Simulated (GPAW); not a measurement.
# 1T-VSSe monolayer in an electric field

How does 1T-VSSe monolayer screen a perpendicular field?

Program: GPAW 26.7.0. Level of theory: GPAW, PAW setups; layer in a repeated cell with vacuum, relaxation of atoms and in-plane cell, in the first sound run; inputs show where later runs differ. Results are calculated unless marked as measured.

**1. Set-up**

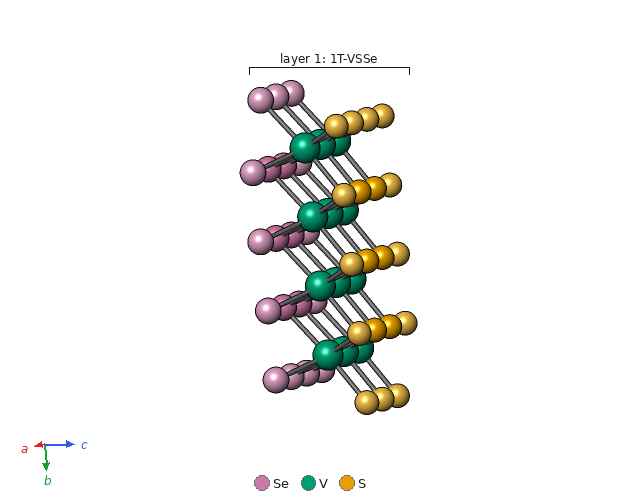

Start, viewed from the side, with the c axis across the page; selenium pink, vanadium teal, sulfur orange. 2×3×1 cells are drawn. Some periodic images of atoms are drawn too.

The cell holds 3 atoms: 1 Se, 1 V and 1 S. Cell: a = 3.250 Å, b = 3.250 Å, c = 17.366 Å, α = 90.0°, β = 90.0°, γ = 120.0°. Vacuum lies along c.

**2. Relaxation**

The atoms are relaxed first, since the surface dipole, and with it the work function, follows the positions of the outer layers.

Input file run.py:

```python
import json
import numpy as np
from ase import Atoms
from ase.filters import FrechetCellFilter
from ase.optimize import BFGS
from gpaw import GPAW, PW

slab = Atoms(
    ['Se', 'V', 'S'],
    positions=[
        [1.62500, 0.93819, 7.00000],
        [0.00000, 0.00000, 8.79543],
        [-0.00000, 1.87639, 10.36609]],
    cell=[[3.25, 0.0, 0.0], [-1.625, 2.81458, 0.0], [0.0, 0.0, 17.3661]],
    pbc=[True, True, True],
    magmoms=[0.0, 1.0, 0.0])

slab.calc = GPAW(mode=PW(600), xc='PBE', kpts={'size': (12, 12, 1), 'gamma': True},
                 occupations={'name': 'fermi-dirac', 'width': 0.05}, nbands='160%',
                 convergence={'density': 1e-05}, maxiter=200,
                 symmetry={'tolerance': 1e-3}, txt='slab.txt')
result = {}
# The in-plane cell is free; stress needs a cell that repeats along all three vectors
path = []
opt = BFGS(FrechetCellFilter(slab, mask=[1, 1, 0, 0, 0, 1]), maxstep=0.2)
opt.attach(lambda: path.append((slab.get_potential_energy(), slab.positions.tolist(), slab.get_forces().tolist())))
result['relaxed'] = bool(opt.run(fmax=0.02, steps=45))
result['path'] = path
result['cell'] = slab.cell.tolist()
print('in-plane lattice', slab.cell.cellpar().round(4)[[0, 1, 5]])
energy = slab.get_potential_energy()
fermi = slab.calc.get_fermi_level()
v = slab.calc.get_electrostatic_potential().mean((0, 1)) - fermi
n = slab.calc.get_pseudo_density().mean((0, 1))
L = slab.cell[2, 2]
z = np.arange(len(v)) * L / len(v)
low, high = slab.positions[:, 2].min(), slab.positions[:, 2].max()
below, above = np.interp([low - 4.8, high + 4.8], z, v)
slopes = [np.interp(x, z, np.gradient(v, z)) for x in (low - 4.8, high + 4.8)]
eps = np.array([[slab.calc.get_eigenvalues(k, s) for k in range(len(slab.calc.get_ibz_k_points()))]
                for s in range(slab.calc.get_number_of_spins())]) - fermi
top, bottom = eps[eps < 0].max(), eps[eps > 0].min()
dipole = slab.get_dipole_moment()[2]
print(f'energy {energy:.4f} eV, Fermi level {fermi:.4f} eV, dipole {dipole:.5f} e A')
print(f'potential 4.8 A off the faces, from the Fermi level: lower {below:.4f} eV, upper {above:.4f} eV')
print(f'slope of the potential there: lower {slopes[0]:.5f}, upper {slopes[1]:.5f} eV/A')
print(f'nearest levels on the mesh: {top:.4f} and {bottom:.4f} eV')
print('magnetic moment', round(slab.get_magnetic_moment(), 3))
result.update(energy=energy, fermi=fermi, dipole=dipole, below=below, above=above, slopes=slopes, edges=[top, bottom],
              z=z.tolist(), v=v.tolist(), n=n.tolist(), positions=slab.positions.tolist(),
              forces=slab.get_forces(apply_constraint=False).tolist(), moments=slab.get_magnetic_moments().tolist())
json.dump(result, open('result.json', 'w'))
```

The run is started by

```sh
> OMP_NUM_THREADS=1 OPENBLAS_NUM_THREADS=1 python run.py
```

Output:

```text
Step          Energy          fmax
BFGS:    0      -18.162766        1.823699
BFGS:    1      -18.243317        1.506723
BFGS:    2      -18.400490        0.499488
BFGS:    3      -18.412854        0.281643
BFGS:    4      -18.417931        0.238009
BFGS:    5      -18.427482        0.260972
BFGS:    6      -18.430227        0.273460
BFGS:    7      -18.435052        0.145586
BFGS:    8      -18.435763        0.042439
BFGS:    9      -18.435831        0.003260
in-plane lattice [  3.2842   3.2842 120.    ]
energy -18.4302 eV, Fermi level -1.0301 eV, dipole -0.03591 e A
potential 4.8 A off the faces, from the Fermi level: lower 5.1200 eV, upper 5.3098 eV
slope of the potential there: lower -0.04024, upper -0.04008 eV/A
nearest levels on the mesh: -0.1114 and 0.0351 eV
magnetic moment 0.717
```

Elapsed: 11 min, on 1 thread of Intel Xeon 6975P-C (Granite Rapids), shared host; peak memory 0.45 GiB.

This step gave:

* dipole along the normal: -0.03591 e·Å
* levels nearest the Fermi level on the mesh: -0.1114, 0.03512 eV from the Fermi level
* site moments: -0.04686, 0.7060, -0.01732 μB
* sum of the site moments: 0.6418 μB

The electrostatic potential energy of an electron (without an applied field's), less the Fermi level, planar mean by z:

```csv
z (Å),"electrostatic potential energy of an electron (without an applied field's), less the Fermi level, planar mean (eV)"
0,5.21
1,5.17
2,5.13
3,5.09
4,5.05
5,4.93
6,3.29
7,-18.1
8,-4.23
9,-12.4
10,-14.7
11,1.67
12,5.27
13,5.38
14,5.35
15,5.31
16,5.27
17,5.23
```

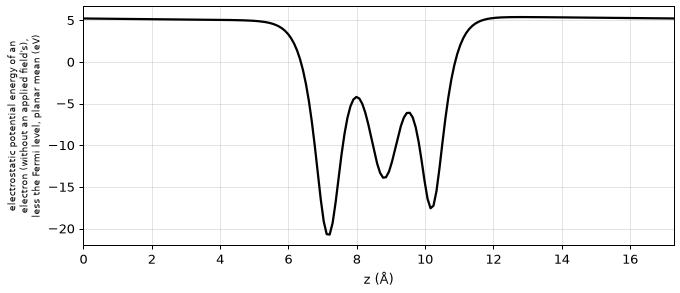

Electrostatic potential energy of an electron (without an applied field's), less the Fermi level, planar mean against z.

Pseudo valence density, planar mean against z:

```
z (Å)  pseudo valence density, planar mean (e/Å³)
    3                                      1.1e-5
    4                                      2.1e-4
    5                                     0.00417
    6                                      0.0859
    7                                       0.286
    8                                       0.379
    9                                        1.30
   10                                       0.444
   11                                       0.191
   12                                     0.00884
   13                                      3.8e-4
   14                                      1.8e-5
```

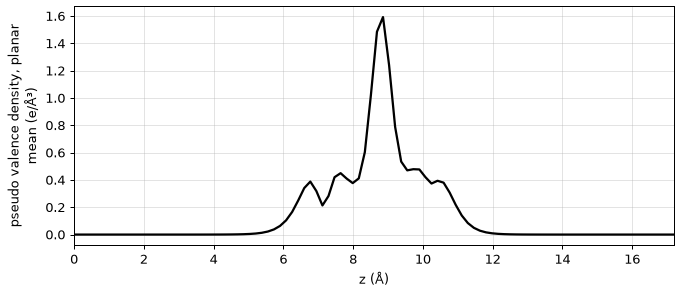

Pseudo valence density, planar mean against z.

Site moment by atom:

| atom | site moment (μB) |
| --- | --- |
| Se1 | -0.047 |
| V2 | 0.706 |
| S3 | -0.017 |

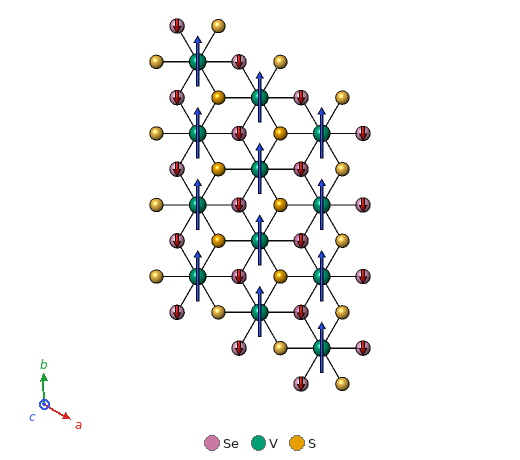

Site moment as arrows, the longest 0.706 μB. Up and down stand for the sign. Arrows give size and sign along the axis of quantisation, drawn up and down the page. Each arrow also spans its atom, so small moments look longer than they are. The two directions have two colours. 2×3×1 cells are drawn. Some periodic images of atoms are drawn too.

The relaxation lowered the energy of the cell by 0.273 eV (energies extrapolated to zero smearing; the optimiser's log prints free energies). The largest force left on a free atom is 0.0033 eV/Å.

**3. The slab's potential**

With the geometry fixed, the planar mean of the potential gives the vacuum level on each side.

This step: GPAW, PAW setups; slab in vacuum (GPAW 26.7.0).

The cell differs from the one that the last finished run ended in (c 17.366 → 17.036 Å).

Edit run.py of step 2 so:

```diff
@@ -3,4 +3,2 @@
 from ase import Atoms
-from ase.filters import FrechetCellFilter
-from ase.optimize import BFGS
 from gpaw import GPAW, PW
@@ -10,22 +8,15 @@
     positions=[
-        [1.62500, 0.93819, 7.00000],
-        [0.00000, 0.00000, 8.79543],
-        [-0.00000, 1.87639, 10.36609]],
-    cell=[[3.25, 0.0, 0.0], [-1.625, 2.81458, 0.0], [0.0, 0.0, 17.3661]],
-    pbc=[True, True, True],
+        [1.64212, 0.94807, 7.00000],
+        [-0.00000, -0.00000, 8.64217],
+        [-0.00000, 1.89616, 10.03632]],
+    cell=[[3.28424, 0.0, 0.0], [-1.64212, 2.84423, 0.0], [0.0, 0.0, 17.0363]],
+    pbc=[True, True, False],
     magmoms=[0.0, 1.0, 0.0])
 
-slab.calc = GPAW(mode=PW(600), xc='PBE', kpts={'size': (12, 12, 1), 'gamma': True},
+slab.calc = GPAW(mode=PW(400), xc='PBE', kpts={'size': (12, 12, 1), 'gamma': True},
                  occupations={'name': 'fermi-dirac', 'width': 0.05}, nbands='160%',
                  convergence={'density': 1e-05}, maxiter=200,
+                 poissonsolver={'dipolelayer': 'xy'},
                  symmetry={'tolerance': 1e-3}, txt='slab.txt')
 result = {}
-# The in-plane cell is free; stress needs a cell that repeats along all three vectors
-path = []
-opt = BFGS(FrechetCellFilter(slab, mask=[1, 1, 0, 0, 0, 1]), maxstep=0.2)
-opt.attach(lambda: path.append((slab.get_potential_energy(), slab.positions.tolist(), slab.get_forces().tolist())))
-result['relaxed'] = bool(opt.run(fmax=0.02, steps=45))
-result['path'] = path
-result['cell'] = slab.cell.tolist()
-print('in-plane lattice', slab.cell.cellpar().round(4)[[0, 1, 5]])
 energy = slab.get_potential_energy()
```

Output:

```text
energy -18.3921 eV, Fermi level -0.9515 eV, dipole -0.02520 e A
potential 4.8 A off the faces, from the Fermi level: lower 4.9740 eV, upper 5.4636 eV
slope of the potential there: lower -0.00011, upper 0.00007 eV/A
nearest levels on the mesh: -0.1088 and 0.0347 eV
magnetic moment 0.717
```

The job ended after 53 s (1 thread; peak memory 0.23 GiB).

This step gave:

```yaml
dipole_along_the_normal: -0.02520 e·Å
levels_nearest_the_fermi_level_on_the_mesh: -0.1088, 0.03474 eV from the Fermi level
upper_work_function: 5.464 eV
lower_work_function: 4.974 eV
site_moments: -0.04677, 0.7046, -0.01709 μB
sum_of_the_site_moments: 0.6407 μB
```

The electrostatic potential energy of an electron (without an applied field's), less the Fermi level, planar mean by z:

```csv
z (Å),"electrostatic potential energy of an electron (without an applied field's), less the Fermi level, planar mean (eV)"
0,5.22
1,4.97
2,4.97
3,4.97
4,4.97
5,4.84
6,2.20
7,-20.7
8,-5.06
9,-9.79
10,-17.5
11,3.18
12,5.37
13,5.46
14,5.46
15,5.46
16,5.46
```

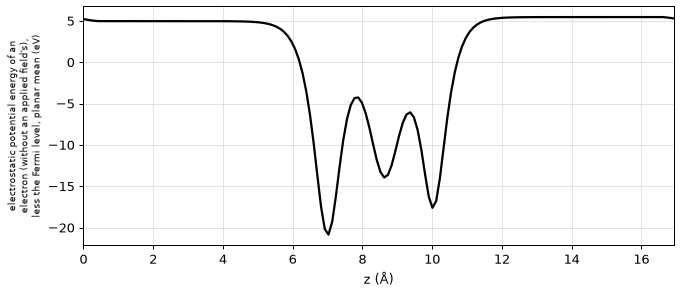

Electrostatic potential energy of an electron (without an applied field's), less the Fermi level, planar mean, plotted against z.

Pseudo valence density, planar mean against z:

```
z (Å)  pseudo valence density, planar mean (e/Å³)
    2                                           0
    4                                      3.5e-4
    6                                       0.133
    8                                       0.439
   10                                       0.388
   12                                     0.00543
   14                                      1.0e-5
```

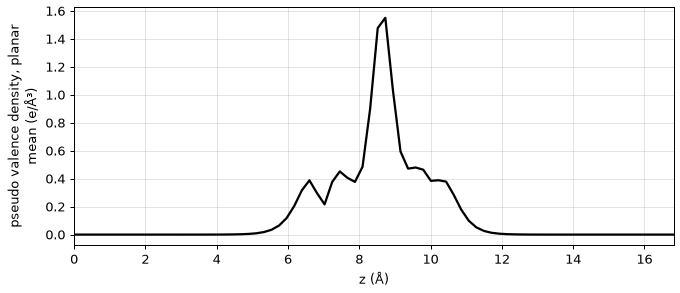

Pseudo valence density, planar mean, plotted against z.

The potential is flat to 1.1e-4 eV/Å where it is read, so the vacuum is wide enough.

**4. In a field**

A uniform field along the normal polarises the slab; the atoms stay fixed, so this is the electronic response alone.

Edit run.py of step 3 so:

```diff
@@ -4,2 +4,3 @@
 from gpaw import GPAW, PW
+from gpaw.external import ConstantElectricField
 
@@ -19,2 +20,3 @@
                  poissonsolver={'dipolelayer': 'xy'},
+                 external=ConstantElectricField(-0.2, [0, 0, 1]),
                  symmetry={'tolerance': 1e-3}, txt='slab.txt')
```

Output:

```text
energy -18.4025 eV, Fermi level -0.9447 eV, dipole -0.07871 e A
potential 4.8 A off the faces, from the Fermi level: lower 4.4457 eV, upper 5.9704 eV
slope of the potential there: lower -0.00007, upper 0.00010 eV/A
nearest levels on the mesh: -0.1124 and 0.0334 eV
magnetic moment 0.714
```

The job ended after 3 min (1 thread; peak memory 0.38 GiB).

This step gave:

```
dipole along the normal                                         : -0.07871 e·Å
levels nearest the Fermi level on the mesh                      : -0.1124, 0.03343 eV from the Fermi level
site moments                                                    : -0.04665, 0.7030, -0.01775 μB
sum of the site moments                                         : 0.6386 μB
potential below the slab, the applied field's own ramp left out : 4.446 eV from the Fermi level
potential above the slab, the applied field's own ramp left out : 5.970 eV from the Fermi level
```

The electrostatic potential energy of an electron (without an applied field's), less the Fermi level, planar mean by z:

```
z (Å)  electrostatic potential energy of an electron (without an applied field's), less the Fermi level, planar mean (eV)
    0                                                                                                                5.21
    2                                                                                                                4.45
    4                                                                                                                4.44
    6                                                                                                                1.75
    8                                                                                                               -5.15
   10                                                                                                               -17.2
   12                                                                                                                5.87
   14                                                                                                                5.97
   16                                                                                                                5.97
```

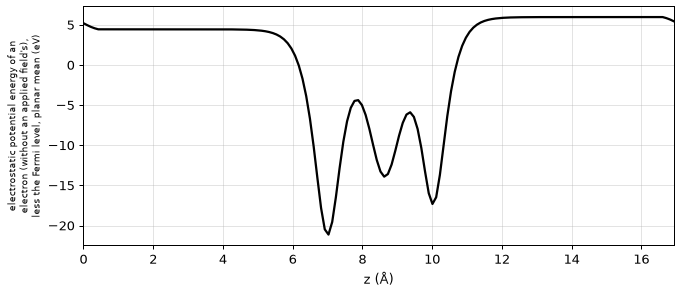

Electrostatic potential energy of an electron (without an applied field's), less the Fermi level, planar mean, plotted against z.

The dipole is now -0.0787 e Å, against -0.025 in the run without a field.

**5. In a field**

Edit run.py of step 4 so:

```diff
@@ -20,3 +20,3 @@
                  poissonsolver={'dipolelayer': 'xy'},
-                 external=ConstantElectricField(-0.2, [0, 0, 1]),
+                 external=ConstantElectricField(-0.1, [0, 0, 1]),
                  symmetry={'tolerance': 1e-3}, txt='slab.txt')
```

Output:

```text
energy -18.3960 eV, Fermi level -0.9477 eV, dipole -0.05199 e A
potential 4.8 A off the faces, from the Fermi level: lower 4.7092 eV, upper 5.7164 eV
slope of the potential there: lower -0.00009, upper 0.00008 eV/A
nearest levels on the mesh: -0.1133 and 0.0341 eV
magnetic moment 0.716
```

The job ended after 3 min (1 thread; peak memory 0.38 GiB).

Numbers from this step:

| Quantity | Value |
| --- | --- |
| dipole along the normal | -0.05199 e·Å |
| levels nearest the Fermi level on the mesh | -0.1133, 0.03407 eV from the Fermi level |
| site moments | -0.04672, 0.7039, -0.01743 μB |
| sum of the site moments | 0.6397 μB |
| potential below the slab, the applied field's own ramp left out | 4.709 eV from the Fermi level |
| potential above the slab, the applied field's own ramp left out | 5.716 eV from the Fermi level |

The electrostatic potential energy of an electron (without an applied field's), less the Fermi level, planar mean by z:

```csv
z (Å),"electrostatic potential energy of an electron (without an applied field's), less the Fermi level, planar mean (eV)"
0,5.21
2,4.71
4,4.70
6,1.97
8,-5.10
10,-17.3
12,5.62
14,5.72
16,5.72
```

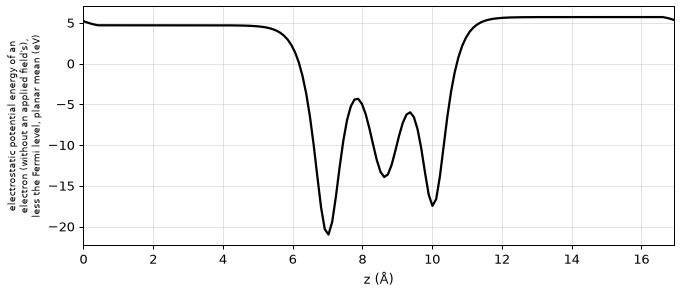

Electrostatic potential energy of an electron (without an applied field's), less the Fermi level, planar mean, plotted against z.

The dipole is now -0.0520 e Å, against -0.025 in the run without a field.

**6. In a field**

Edit run.py of step 5 so:

```diff
@@ -20,3 +20,3 @@
                  poissonsolver={'dipolelayer': 'xy'},
-                 external=ConstantElectricField(-0.1, [0, 0, 1]),
+                 external=ConstantElectricField(-0.05, [0, 0, 1]),
                  symmetry={'tolerance': 1e-3}, txt='slab.txt')
```

Output:

```text
energy -18.3937 eV, Fermi level -0.9495 eV, dipole -0.03863 e A
potential 4.8 A off the faces, from the Fermi level: lower 4.8414 eV, upper 5.5898 eV
slope of the potential there: lower -0.00010, upper 0.00007 eV/A
nearest levels on the mesh: -0.1111 and 0.0344 eV
magnetic moment 0.716
```

Wall time 3.1 min (1 thread); peak memory 0.38 GiB.

**7. Field on**

Edit run.py of step 6 so:

```diff
@@ -20,3 +20,3 @@
                  poissonsolver={'dipolelayer': 'xy'},
-                 external=ConstantElectricField(-0.05, [0, 0, 1]),
+                 external=ConstantElectricField(0.05, [0, 0, 1]),
                  symmetry={'tolerance': 1e-3}, txt='slab.txt')
```

Output:

```text
energy -18.3912 eV, Fermi level -0.9536 eV, dipole -0.01191 e A
potential 4.8 A off the faces, from the Fermi level: lower 5.1068 eV, upper 5.3375 eV
slope of the potential there: lower -0.00012, upper 0.00006 eV/A
nearest levels on the mesh: -0.1066 and 0.0350 eV
magnetic moment 0.718
```

Elapsed: 3.2 min, on 1 thread; peak memory 0.38 GiB.

**8. Field on**

Edit run.py of step 7 so:

```diff
@@ -20,3 +20,3 @@
                  poissonsolver={'dipolelayer': 'xy'},
-                 external=ConstantElectricField(0.05, [0, 0, 1]),
+                 external=ConstantElectricField(0.1, [0, 0, 1]),
                  symmetry={'tolerance': 1e-3}, txt='slab.txt')
```

Output:

```text
energy -18.3909 eV, Fermi level -0.9559 eV, dipole 0.00146 e A
potential 4.8 A off the faces, from the Fermi level: lower 5.2400 eV, upper 5.2117 eV
slope of the potential there: lower -0.00014, upper 0.00005 eV/A
nearest levels on the mesh: -0.1044 and 0.0354 eV
magnetic moment 0.718
```

The job ended after 2.9 min (1 thread; peak memory 0.38 GiB).

Electrostatic potential energy of an electron (without an applied field's), less the Fermi level, planar mean against z:

```csv
z (Å),"electrostatic potential energy of an electron (without an applied field's), less the Fermi level, planar mean (eV)"
0,5.23
1,5.24
2,5.24
3,5.24
4,5.23
5,5.10
6,2.43
7,-20.5
8,-5.01
9,-9.83
10,-17.6
11,2.95
12,5.12
13,5.21
14,5.21
15,5.21
16,5.21
```

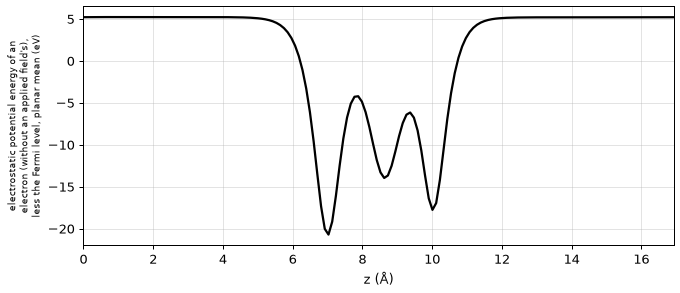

Electrostatic potential energy of an electron (without an applied field's), less the Fermi level, planar mean against z.

The dipole is now 0.00146 e Å, against -0.025 in the run without a field.

(Continued in part 2 of 2.)

[Logs are printed without paths, hosts, clocks, repeated set-up lines and the standing remarks that a program may print on its own settings, such as how far it seeks lower states.]

[Hosts, paths, dates, database ids (printed as entryN), source tags and the programs' standing remarks are cut or masked in the printed files.]
